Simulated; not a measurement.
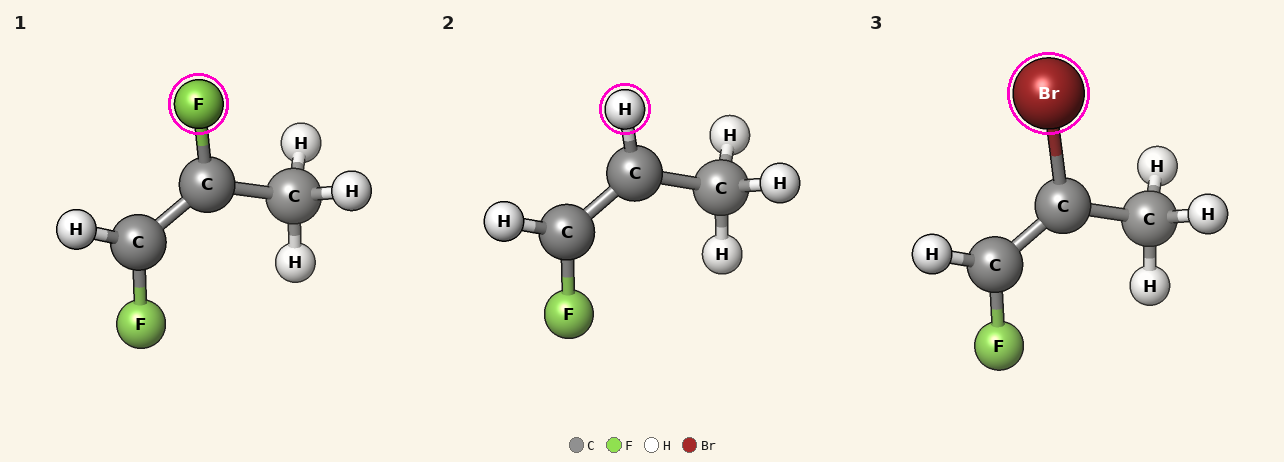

3 molecules with one skeleton, seen from the same side and at one scale; the atom that differs is circled. Each species is neutral and a spin singlet. Computed geometries: PBE0-D4/def2-TZVP optimisations, one conformation each. Properties computed with an electronic-structure code.

One atom differs, called X below: F in panel 1, H in panel 2, Br in panel 3. Their formulas are C3H4F2 (`C/C(F)=C\F`), C3H5F (`C/C=C\F`), C3H4BrF (`C/C(Br)=C\F`).

> Rank them by the length of X–C, lowest first (PBE0-D4/def2-TZVP).

2 (H), 1 (F), 3 (Br).

> Rank them by the dipole moment, lowest first (PBE-D4/def2-TZVPP).

3 (Br), 1 (F), 2 (H).

Give the values. With PBE0-D4/def2-TZVP: length of X–C (Å), mean angle C–C–X (°). With PBE0-D4/def2-TZVPP: HOMO energy (Kohn–Sham orbital) (eV), HOMO–LUMO gap (eV). With PBE-D4/def2-TZVPP: dipole moment (D).

| quantity | 1 (F) | 2 (H) | 3 (Br) |
| --- | --- | --- | --- |
| length of X–C (Å) | 1.346 | 1.085 | 1.890 |
| mean angle C–C–X (°) | 115.8 | 117.2 | 116.8 |
| HOMO energy (Kohn–Sham orbital) (eV) | −7.13 | −7.23 | −7.10 |
| HOMO–LUMO gap (eV) | 7.70 | 7.87 | 7.11 |
| dipole moment (D) | 0.69 | 1.26 | 0.56 |

Wall-clock times with 9 atoms in the input: PBE-D4/def2-TZVPP single point (3 runs), 2.3 to 2.4 s each; PBE0-D4/def2-TZVPP single point (3 runs), 2.6 to 2.9 s each; PBE0-D4/def2-TZVP relaxation (3 runs), 16 to 24 s each. They ran on 2 to 4 threads of Arm Neoverse V1 (where recorded). This isn't a like-for-like benchmark. Some hosts were shared with other jobs. The program was a development build.
